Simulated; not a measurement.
Nudged elastic band of InH5O3

- system: InH5O3
- method: RKS r2SCAN/def2-SVP

It belongs to a series of runs on one base structure; here: band between the two ends.

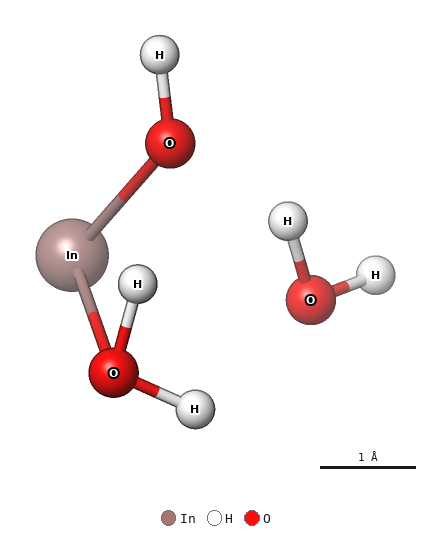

The input geometry (ball-and-stick view, seen at a tilt). Sticks mark near contacts.

**Input file**
```yaml
crystal:
  periodic: [false, false, false]
  atoms:
    - { symbol: In, position_ang: [-0.208046, -0.65972, -1.701259] }
    - { symbol: H, position_ang: [-1.098006, -0.957764, 0.944514] }
    - { symbol: O, position_ang: [0.032086, 1.195618, -0.500927] }
    - { symbol: O, position_ang: [-1.676577, -0.507676, 0.306615] }
    - { symbol: H, position_ang: [0.922129, 0.178776, 0.362359] }
    - { symbol: O, position_ang: [1.071319, -0.804284, 0.552673] }
    - { symbol: H, position_ang: [0.203646, 2.090118, -0.819048] }
    - { symbol: H, position_ang: [-1.273367, 0.404335, 0.272725] }
    - { symbol: H, position_ang: [2.026816, -0.939501, 0.58245] }
basis:
  gaussian: { orbitals: def2-SVP }
hamiltonian:
  xc: r2scan
neb:
  order_check: false
  images: 7
  f_tol: 0.03
  max_iterations: 60
  final_atoms:
    - { symbol: In, position_ang: [0.00397886, -0.73268556, -1.68014057] }
    - { symbol: H, position_ang: [-0.47156401, -0.48395622, 0.75513646] }
    - { symbol: O, position_ang: [0.47634209, 1.53497572, -0.76230636] }
    - { symbol: O, position_ang: [-1.37695044, -0.16564366, 0.4322979] }
    - { symbol: H, position_ang: [-0.35706729, 1.68832187, -0.28665936] }
    - { symbol: O, position_ang: [1.04370139, -0.70640118, 0.28896871] }
    - { symbol: H, position_ang: [0.96925004, 0.93887222, -0.12912752] }
    - { symbol: H, position_ang: [-2.03318784, -0.78144148, 0.78427883] }
    - { symbol: H, position_ang: [1.7454972, -1.29213972, 0.59765391] }
  initial_path:
    images:
      - { positions_ang: [[-0.208046, -0.65972, -1.701259], [-1.098006, -0.957764, 0.944514], [0.032086, 1.195618, -0.500927], [-1.676577, -0.507676, 0.306615], [0.922129, 0.178776, 0.362359], [1.071319, -0.804284, 0.552673], [0.203646, 2.090118, -0.819048], [-1.273367, 0.404335, 0.272725], [2.026816, -0.939501, 0.58245]] }
      - { positions_ang: [[-0.20894589, -0.7059851, -1.72284449], [-0.91935474, -0.77325761, 0.80904187], [0.01412388, 1.21250115, -0.49928373], [-1.57658542, -0.55237403, 0.35890967], [0.79357977, 0.20432994, 0.28727859], [1.12206869, -0.76814611, 0.44709525], [0.32685721, 2.03545309, -0.75749797], [-1.43130879, 0.30438641, 0.38926043], [1.87956528, -0.95700574, 0.68814239]] }
      - { positions_ang: [[-0.20984579, -0.7522502, -1.74442997], [-0.74070347, -0.58875122, 0.67356973], [-0.00383824, 1.22938431, -0.49764046], [-1.47659385, -0.59707207, 0.41120433], [0.66503055, 0.22988388, 0.21219817], [1.17281839, -0.73200822, 0.3415175], [0.45006842, 1.98078818, -0.69594795], [-1.58925058, 0.20443781, 0.50579587], [1.73231457, -0.97451047, 0.79383478]] }
      - { positions_ang: [[-0.21074568, -0.7985153, -1.76601546], [-0.56205221, -0.40424483, 0.5380976], [-0.02180037, 1.24626746, -0.49599718], [-1.37660227, -0.6417701, 0.463499], [0.53648132, 0.25543782, 0.13711776], [1.22356808, -0.69587034, 0.23593975], [0.57327964, 1.92612327, -0.63439792], [-1.74719236, 0.10448922, 0.6223313], [1.58506385, -0.99201521, 0.89952717]] }
      - { positions_ang: [[-0.21164558, -0.84478039, -1.78760095], [-0.38340095, -0.21973844, 0.40262547], [-0.03976249, 1.26315062, -0.49435391], [-1.2766107, -0.68646813, 0.51579366], [0.4079321, 0.28099176, 0.06203734], [1.27431777, -0.65973245, 0.130362], [0.69649085, 1.87145836, -0.5728479], [-1.90513415, 0.00454062, 0.73886674], [1.43781314, -1.00951994, 1.00521955]] }
      - { positions_ang: [[-0.15773947, -0.81675668, -1.76073586], [-0.40544171, -0.28579288, 0.49075321], [0.08926366, 1.33110689, -0.56134202], [-1.30169563, -0.55626202, 0.49491972], [0.21668225, 0.63282429, -0.02513683], [1.21666368, -0.67139963, 0.17001368], [0.76468065, 1.63831182, -0.4619178], [-1.93714758, -0.1919549, 0.75021976], [1.51473416, -1.08017489, 0.90332814]] }
      - { positions_ang: [[-0.10383336, -0.78873297, -1.73387076], [-0.42748248, -0.35184733, 0.57888096], [0.2182898, 1.39906317, -0.62833013], [-1.32678057, -0.4260559, 0.47404578], [0.0254324, 0.98465682, -0.11231101], [1.15900958, -0.68306681, 0.20966535], [0.83287045, 1.40516529, -0.35098771], [-1.969161, -0.38845043, 0.76157278], [1.59165517, -1.15082983, 0.80143673]] }
      - { positions_ang: [[-0.04992725, -0.76070927, -1.70700567], [-0.44952325, -0.41790177, 0.66700871], [0.34731595, 1.46701945, -0.69531825], [-1.35186551, -0.29584978, 0.45317184], [-0.16581745, 1.33648935, -0.19948519], [1.10135549, -0.694734, 0.24931703], [0.90106024, 1.17201876, -0.24005762], [-2.00117442, -0.58494595, 0.77292581], [1.66857619, -1.22148478, 0.69954532]] }
      - { positions_ang: [[0.00397886, -0.73268556, -1.68014057], [-0.47156401, -0.48395622, 0.75513646], [0.47634209, 1.53497572, -0.76230636], [-1.37695044, -0.16564366, 0.4322979], [-0.35706729, 1.68832187, -0.28665936], [1.04370139, -0.70640118, 0.28896871], [0.96925004, 0.93887222, -0.12912752], [-2.03318784, -0.78144148, 0.78427883], [1.7454972, -1.29213972, 0.59765391]] }
```

Machine: 2 threads of Arm Neoverse V1, 24 GiB of memory available, shared host.

Command:
```bash
dft run input.yaml --threads 2 --pin off --max-ram 3072MiB --backend cpu --events-out ev --progress --plain --runs-dir out
```

**What the program printed**
```
Engine: dft, aarch64-unknown-linux-gnu
Functional definition: r2SCAN
  parameter k0 = 0.174
  parameter k1 = 0.065
  parameter a1 = 4.9479
  exchange = r2scan_x(k0 = k0, k1 = k1, a1 = a1)
  correlation = r2scan_c
1035 factors; their error is unknown
mean field evaluation 1: about -11380.4105 eV, gradient 8.2e1 eV
mean field evaluation 2: about -11278.0922 eV, gradient 2.0e2 eV
mean field evaluation 4: about -11391.7885 eV, gradient 1.6e1 eV
mean field evaluation 8: about -11392.2602 eV, gradient 1.5e-1 eV
mean field evaluation 16: about -11392.2454 eV, gradient 1.3e-4 eV
mean field -11392.24544515 eV, -418.6572981680 hartree, gradient 3.2e-5 eV, S^2 0.000000; 0 other end points of the search recorded, 0 dependent functions left out
the calculation of the forces begins
reference -11392.24545699 eV, -418.6572986032 hartree; 25, 25 occupied and 68, 68 virtual orbitals, 1035 factors
1035 factors; their error is unknown
mean field evaluation 32: about -11392.2455 eV, gradient 7.9e-4 eV
mean field -11392.24551666 eV, -418.6573007958 hartree, gradient 2.5e-5 eV, S^2 0.000000; 0 other end points of the search recorded, 0 dependent functions left out
[... from here on the field's lines of each further geometry are left out, up to the last ...]
NEB iter   1: max|band force component| = 4.782e1 eV/Å  barrier→ = 14.5892 eV  barrier← = 14.5893 eV  Δτ_max = 0.2000 Å  (251 SCF iters)
NEB iter   2: max|band force component| = 2.322e1 eV/Å  barrier→ = 3.8461 eV  barrier← = 3.8461 eV  Δτ_max = 0.2000 Å  (243 SCF iters)
NEB iter   3: max|band force component| = 8.845e0 eV/Å  barrier→ = 1.3008 eV  barrier← = 1.3009 eV  Δτ_max = 0.1863 Å  (227 SCF iters)
NEB iter   4: max|band force component| = 2.676e0 eV/Å  barrier→ = 0.7870 eV  barrier← = 0.7871 eV  Δτ_max = 0.1987 Å  (224 SCF iters)
NEB iter   5: max|band force component| = 1.505e0 eV/Å  barrier→ = 0.5569 eV  barrier← = 0.5570 eV  Δτ_max = 0.1997 Å  (223 SCF iters)
NEB iter   6: max|band force component| = 1.145e0 eV/Å  barrier→ = 0.3721 eV  barrier← = 0.3722 eV  Δτ_max = 0.1976 Å  (214 SCF iters)
NEB iter   7: max|band force component| = 1.006e0 eV/Å  barrier→ = 0.3303 eV  barrier← = 0.3304 eV  Δτ_max = 0.1989 Å  (213 SCF iters)
NEB iter   8: max|band force component| = 1.514e0 eV/Å  barrier→ = 0.2680 eV  barrier← = 0.2681 eV  Δτ_max = 0.1005 Å  (209 SCF iters)
NEB iter   9: max|band force component| = 4.367e-1 eV/Å  barrier→ = 0.2926 eV  barrier← = 0.2926 eV  CI = image 5  Δτ_max = 0.1962 Å  (203 SCF iters)
NEB iter  10: max|band force component| = 3.796e-1 eV/Å  barrier→ = 0.3068 eV  barrier← = 0.3069 eV  CI = image 5  Δτ_max = 0.1647 Å  (203 SCF iters)
NEB iter  11: max|band force component| = 5.297e-1 eV/Å  barrier→ = 0.3061 eV  barrier← = 0.3062 eV  CI = image 5  Δτ_max = 0.0832 Å  (209 SCF iters)
NEB iter  12: max|band force component| = 2.891e-1 eV/Å  barrier→ = 0.3017 eV  barrier← = 0.3018 eV  CI = image 5  Δτ_max = 0.0826 Å  (204 SCF iters)
NEB iter  13: max|band force component| = 1.104e-1 eV/Å  barrier→ = 0.2999 eV  barrier← = 0.3000 eV  CI = image 5  Δτ_max = 0.0912 Å  (203 SCF iters)
NEB iter  14: max|band force component| = 8.113e-2 eV/Å  barrier→ = 0.2989 eV  barrier← = 0.2990 eV  CI = image 5  Δτ_max = 0.0617 Å  (203 SCF iters)
NEB iter  15: max|band force component| = 1.157e-1 eV/Å  barrier→ = 0.2983 eV  barrier← = 0.2983 eV  CI = image 5  Δτ_max = 0.0308 Å  (204 SCF iters)
NEB iter  16: max|band force component| = 7.647e-2 eV/Å  barrier→ = 0.2980 eV  barrier← = 0.2980 eV  CI = image 5  Δτ_max = 0.0308 Å  (207 SCF iters)
NEB iter  17: max|band force component| = 9.407e-2 eV/Å  barrier→ = 0.2978 eV  barrier← = 0.2979 eV  CI = image 5  Δτ_max = 0.0154 Å  (206 SCF iters)
NEB iter  18: max|band force component| = 1.058e-1 eV/Å  barrier→ = 0.2978 eV  barrier← = 0.2979 eV  CI = image 5  Δτ_max = 0.0154 Å  (197 SCF iters)
NEB iter  19: max|band force component| = 1.291e-1 eV/Å  barrier→ = 0.2977 eV  barrier← = 0.2978 eV  CI = image 5  Δτ_max = 0.0308 Å  (199 SCF iters)
NEB iter  20: max|band force component| = 1.718e-1 eV/Å  barrier→ = 0.2977 eV  barrier← = 0.2978 eV  CI = image 5  Δτ_max = 0.0620 Å  (201 SCF iters)
NEB iter  21: max|band force component| = 2.012e-1 eV/Å  barrier→ = 0.2977 eV  barrier← = 0.2978 eV  CI = image 5  Δτ_max = 0.0308 Å  (190 SCF iters)
NEB iter  22: max|band force component| = 1.986e-1 eV/Å  barrier→ = 0.2977 eV  barrier← = 0.2978 eV  CI = image 5  Δτ_max = 0.0308 Å  (189 SCF iters)
NEB iter  23: max|band force component| = 2.422e-1 eV/Å  barrier→ = 0.2977 eV  barrier← = 0.2978 eV  CI = image 5  Δτ_max = 0.0308 Å  (193 SCF iters)
NEB iter  24: max|band force component| = 3.374e-1 eV/Å  barrier→ = 0.2977 eV  barrier← = 0.2978 eV  CI = image 5  Δτ_max = 0.0154 Å  (184 SCF iters)
NEB iter  25: max|band force component| = 2.903e-1 eV/Å  barrier→ = 0.2977 eV  barrier← = 0.2978 eV  CI = image 5  Δτ_max = 0.0309 Å  (178 SCF iters)
NEB iter  26: max|band force component| = 2.274e-1 eV/Å  barrier→ = 0.2977 eV  barrier← = 0.2978 eV  CI = image 5  Δτ_max = 0.0615 Å  (178 SCF iters)
NEB iter  27: max|band force component| = 1.942e-1 eV/Å  barrier→ = 0.2977 eV  barrier← = 0.2978 eV  CI = image 5  Δτ_max = 0.1226 Å  (177 SCF iters)
NEB iter  28: max|band force component| = 1.314e-1 eV/Å  barrier→ = 0.2977 eV  barrier← = 0.2978 eV  CI = image 5  Δτ_max = 0.1237 Å  (176 SCF iters)
NEB iter  29: max|band force component| = 1.692e-1 eV/Å  barrier→ = 0.2977 eV  barrier← = 0.2978 eV  CI = image 5  Δτ_max = 0.0465 Å  (171 SCF iters)
NEB iter  30: max|band force component| = 5.537e-2 eV/Å  barrier→ = 0.2977 eV  barrier← = 0.2978 eV  CI = image 5  Δτ_max = 0.0619 Å  (176 SCF iters)
NEB iter  31: max|band force component| = 2.035e-1 eV/Å  barrier→ = 0.2977 eV  barrier← = 0.2978 eV  CI = image 5  Δτ_max = 0.0309 Å  (166 SCF iters)
the calculation of the forces begins
reference -11392.20196650 eV, -418.6557003571 hartree; 25, 25 occupied and 68, 68 virtual orbitals, 1035 factors
1035 factors; their error is unknown
mean field -11391.94776016 eV, -418.6463584463 hartree, gradient 1.5e-5 eV, S^2 0.000000; 1 other end points of the search recorded, 0 dependent functions left out
the calculation of the forces begins
reference -11391.94777211 eV, -418.6463588856 hartree; 25, 25 occupied and 68, 68 virtual orbitals, 1035 factors
NEB iter  32: max|band force component| = 2.024e-2 eV/Å  barrier→ = 0.2977 eV  barrier← = 0.2978 eV  CI = image 5  Δτ_max = 0.0000 Å  (371 SCF iters)
```

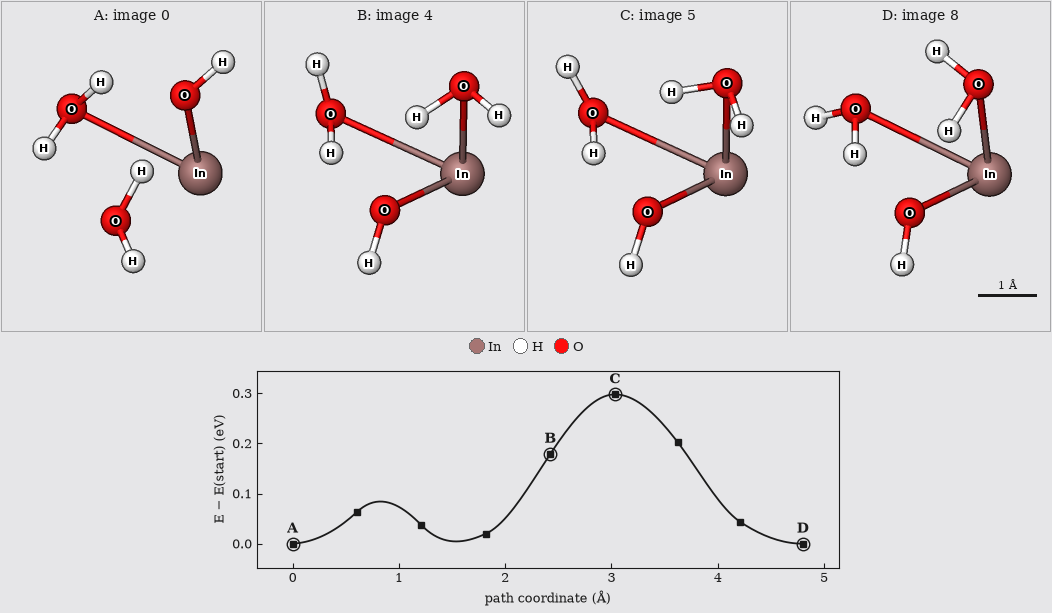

Images of the last band (counted from 0; ball-and-stick, seen at a tilt) above the energy along the path; the line is a cubic interpolation that uses the forces. The highest image is number 5, 0.298 eV above the start and 0.298 eV above the end (the climbing image); start and end have the same energy. The path is 4.80 Å long. The band converged in 32 iterations.

```
Total energy: -11391.94777211 eV, -418.6463588856 hartree
Atom 0 at     0.052452    -0.818510    -1.645828 Å, force     0.000025    -0.000017    -0.000052 eV/Å
Atom 1 at    -0.482766    -0.752844     0.752611 Å, force     0.000073    -0.000039    -0.000005 eV/Å
Atom 2 at     0.143685     1.627751    -0.759729 Å, force     0.000078    -0.000016     0.000084 eV/Å
Atom 3 at    -1.435410    -0.769243     0.390947 Å, force    -0.000003     0.000054     0.000013 eV/Å
Atom 4 at    -0.086610     1.200267     0.083487 Å, force    -0.000072     0.000014     0.000033 eV/Å
Atom 5 at     1.032899    -0.628565     0.320742 Å, force    -0.000013     0.000026     0.000031 eV/Å
Atom 6 at     1.111605     1.602273    -0.681827 Å, force    -0.000042    -0.000003    -0.000099 eV/Å
Atom 7 at    -1.985658    -0.160621     0.900016 Å, force    -0.000026    -0.000003    -0.000009 eV/Å
Atom 8 at     1.649803    -1.300606     0.639683 Å, force    -0.000021    -0.000016     0.000004 eV/Å
Dipole moment:     0.150266     0.094658     0.353226 e Å
this run last wrote the band of iteration 32 to [file]
```

**The last band as extended XYZ (Å, eV, eV/Å)**
```
9
Properties=species:S:1:pos:R:3:forces:R:3 image=0 energy=-11392.24545
In   -0.2080   -0.6597   -1.7013   -0.0008  -0.0088  -0.0063
H    -1.0980   -0.9578    0.9445   -0.0028  -0.0130   0.0077
O     0.0321    1.1956   -0.5009    0.0051  -0.0032   0.0118
O    -1.6766   -0.5077    0.3066    0.0038   0.0034  -0.0029
H     0.9221    0.1788    0.3624   -0.0021   0.0061  -0.0064
O     1.0713   -0.8043    0.5527   -0.0215  -0.0003   0.0030
H     0.2036    2.0901   -0.8190   -0.0070   0.0020   0.0011
H    -1.2734    0.4043    0.2727    0.0002   0.0176  -0.0078
H     2.0268   -0.9395    0.5825    0.0252  -0.0038  -0.0002
9
Properties=species:S:1:pos:R:3:forces:R:3 image=1 energy=-11392.18227
In   -0.2668   -0.6070   -1.7336   -0.0271   0.0629  -0.0251
H    -0.8206   -0.9382    0.8430   -0.0771  -0.0043   0.0168
O     0.0337    1.2385   -0.5027   -0.0112  -0.0412  -0.0266
O    -1.6280   -0.6460    0.3669   -0.0177   0.0238  -0.0173
H     0.8114    0.2610    0.2570    0.0646  -0.1381   0.0634
O     0.9839   -0.7529    0.4968    0.0379   0.0183   0.0363
H     0.4914    2.0205   -0.8383   -0.0765   0.0187  -0.0233
H    -1.5185    0.3264    0.4048    0.0737   0.0181  -0.0246
H     1.9134   -0.9025    0.7063    0.0334   0.0417   0.0004
9
Properties=species:S:1:pos:R:3:forces:R:3 image=2 energy=-11392.20841
In   -0.1426   -0.8426   -1.6167    0.0677  -0.1012   0.0610
H    -0.7346   -0.8962    0.8411    0.0302   0.0178  -0.0089
O     0.0388    1.3159   -0.4143    0.0115   0.0381   0.0460
O    -1.5988   -0.6925    0.3955    0.0256  -0.0269   0.0298
H     0.6523    0.6339    0.1064   -0.0876   0.1735  -0.0777
O     0.9584   -0.7688    0.3839   -0.0125  -0.0142  -0.0511
H     0.5833    2.0304   -0.7685    0.0506   0.0023   0.0420
H    -1.5975    0.2806    0.4279   -0.0426  -0.0063  -0.0061
H     1.8407   -1.0608    0.6449   -0.0429  -0.0832  -0.0349
9
Properties=species:S:1:pos:R:3:forces:R:3 image=3 energy=-11392.22564
In   -0.1113   -0.8382   -1.5812   -0.0132  -0.0030   0.0079
H    -0.6315   -0.8365    0.8154   -0.0060  -0.0143   0.0058
O     0.1078    1.4629   -0.5119    0.0044  -0.0231   0.0305
O    -1.5636   -0.8065    0.4356   -0.0034   0.0159   0.0019
H     0.6371    0.8485    0.0875    0.0445  -0.0423  -0.0092
O     0.9444   -0.7077    0.3903   -0.0111  -0.0155   0.0088
H     0.7796    1.9999   -0.9544   -0.0471   0.0458  -0.0115
H    -1.8588    0.0994    0.6112    0.0126   0.0235  -0.0413
H     1.6963   -1.2219    0.7077    0.0194   0.0130   0.0071
9
Properties=species:S:1:pos:R:3:forces:R:3 image=4 energy=-11392.06627
In   -0.0650   -0.8309   -1.6047   -0.0375   0.0138   0.0135
H    -0.5642   -0.7885    0.7903   -0.0432  -0.0381   0.0078
O     0.1380    1.5687   -0.6726   -0.0217  -0.0213   0.0716
O    -1.5155   -0.8019    0.4385   -0.0383  -0.0476   0.0037
H     0.3364    1.0163    0.1190    0.2245  -0.1088   0.0355
O     0.9577   -0.6526    0.3591   -0.0363  -0.0007   0.0241
H     1.0454    1.7778   -0.9426   -0.0572   0.1288  -0.1194
H    -1.9664   -0.0349    0.8168    0.0040   0.0287  -0.0694
H     1.6337   -1.2541    0.6961    0.0057   0.0453   0.0325
9
Properties=species:S:1:pos:R:3:forces:R:3 image=5 energy=-11391.94776
In    0.0525   -0.8185   -1.6458    0.0000   0.0000  -0.0001
H    -0.4828   -0.7528    0.7526    0.0001   0.0000   0.0000
O     0.1437    1.6278   -0.7597    0.0001   0.0000   0.0001
O    -1.4354   -0.7692    0.3909    0.0000   0.0001   0.0000
H    -0.0866    1.2003    0.0835   -0.0001   0.0000   0.0000
O     1.0329   -0.6286    0.3207    0.0000   0.0000   0.0000
H     1.1116    1.6023   -0.6818    0.0000   0.0000  -0.0001
H    -1.9857   -0.1606    0.9000    0.0000   0.0000   0.0000
H     1.6498   -1.3006    0.6397    0.0000   0.0000   0.0000
9
Properties=species:S:1:pos:R:3:forces:R:3 image=6 energy=-11392.04263
In    0.1645   -0.7960   -1.6960    0.0416   0.0035  -0.0223
H    -0.4516   -0.6561    0.7305    0.0259   0.0515  -0.0027
O     0.2200    1.6069   -0.7930    0.0270  -0.0138  -0.0267
O    -1.3773   -0.5001    0.3328    0.0354   0.1352  -0.0103
H    -0.3520    1.2320   -0.0950   -0.1368   0.0164  -0.0956
O     1.0718   -0.6604    0.3060    0.0247  -0.0120  -0.0150
H     1.0970    1.4173   -0.4152   -0.0184  -0.0947   0.1161
H    -2.0281   -0.2812    1.0085   -0.0124  -0.0618   0.0766
H     1.6558   -1.3625    0.6215    0.0129  -0.0244  -0.0200
9
Properties=species:S:1:pos:R:3:forces:R:3 image=7 energy=-11392.20196
In    0.1910   -0.7661   -1.7268    0.0007   0.0039  -0.0067
H    -0.4400   -0.5259    0.7079    0.0097   0.0403  -0.0017
O     0.3295    1.5565   -0.7807    0.0231  -0.0167  -0.0034
O    -1.3465   -0.2108    0.3709    0.0120   0.0836   0.0214
H    -0.4705    1.3769   -0.2441   -0.0396   0.0419  -0.0477
O     1.0872   -0.6897    0.2857    0.0093  -0.0054  -0.0094
H     1.0133    1.1485   -0.2038   -0.0320  -0.0792   0.0514
H    -2.0389   -0.5103    0.9711    0.0038  -0.0715   0.0013
H     1.6750   -1.3792    0.6200    0.0130   0.0031  -0.0052
9
Properties=species:S:1:pos:R:3:forces:R:3 image=8 energy=-11392.24552
In    0.0040   -0.7327   -1.6801   -0.0013   0.0031  -0.0072
H    -0.4716   -0.4840    0.7551   -0.0045  -0.0003   0.0137
O     0.4763    1.5350   -0.7623   -0.0010  -0.0145   0.0180
O    -1.3769   -0.1656    0.4323   -0.0160  -0.0017  -0.0022
H    -0.3571    1.6883   -0.2867    0.0024   0.0019  -0.0102
O     1.0437   -0.7064    0.2890    0.0001  -0.0051  -0.0062
H     0.9692    0.9389   -0.1291    0.0009   0.0090  -0.0057
H    -2.0332   -0.7814    0.7843    0.0233   0.0042  -0.0029
H     1.7455   -1.2921    0.5977   -0.0039   0.0035   0.0028
```

**Key numbers**

```csv
quantity,value
outcome,converged
"highest image above the start",0.298 eV
"highest image above the end",0.298 eV
wall time,11 min (CPU time 22 min)
peak memory,0.17 GiB
```

**Notes**

Whether the highest image is a saddle point, and of what order, was not checked.
